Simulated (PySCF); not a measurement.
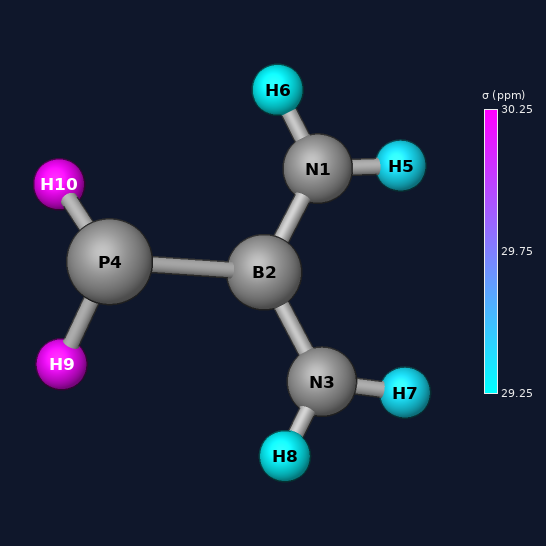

Atoms are coloured by their isotropic NMR shieldings (H only, the others grey). The geometry was computed by an optimisation with PBE0-D3(BJ)/def2-SVP. No frequency run is at hand to confirm it as a minimum. Properties computed with GIAO WP04/pcSseg-2 NMR shielding, non-relativistic, gas phase (PySCF 2.14.0).

Give the isotropic NMR shieldings of the H atoms atom by atom.

| atom | σ (ppm) |
| --- | --- |
| H5 | 29.35 |
| H6 | 29.28 |
| H7 | 29.35 |
| H8 | 29.28 |
| H9 | 30.21 |
| H10 | 30.23 |

Cost: the WP04/pcSseg-2 NMR shielding run behind this (10 atoms in its input) took 18 s on one thread (processor not recorded).
